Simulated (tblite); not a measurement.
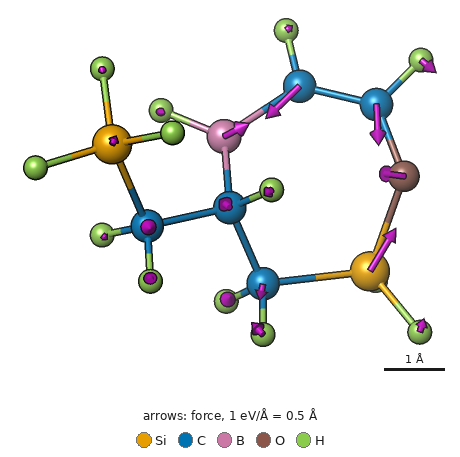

Starting geometry of C5H13BOSi2 with the computed forces as purple arrows. A ball-and-stick model, seen at a tilt.

These are results of GFN2-xTB geometry optimisation, gas phase (tblite 0.8.0), not measurements. 

> Is this structure relaxed? If not, where do the atoms go?

It isn't relaxed: the largest force vector, on a Si atom, is 1.72 eV/Å. The final displacements follow the starting forces only in part (cosine between the two patterns 0.32). Over 65 geometry steps the energy falls by 12.1 kcal/mol. The largest move after the best rigid fit is that of an H atom, 0.40 Å. Largest moves by element: H 0.40 Å, O 0.32 Å, C 0.17 Å, Si 0.06 Å, B 0.04 Å. Some distances before and after: O–Si 1.743 → 1.635 Å, C–O 1.404 → 1.336 Å, B–C 1.585 → 1.535 Å, B–C 1.615 → 1.586 Å. Bond angles that change, for instance: O–Si–H 109.4° → 97.9°, C–O–Si 124.5° → 134.6°, O–C–H 117.5° → 111.3°. Among other motions, torsion angles change about O–Si by about 25°, B–C by about 20°.

Timing: the GFN2-xTB geometry optimisation behind this (22 atoms in its input) took 1.1 s (wall time) on one thread of Arm Neoverse N1, with a peak memory of 0.18 GiB. The host was shared with other jobs.
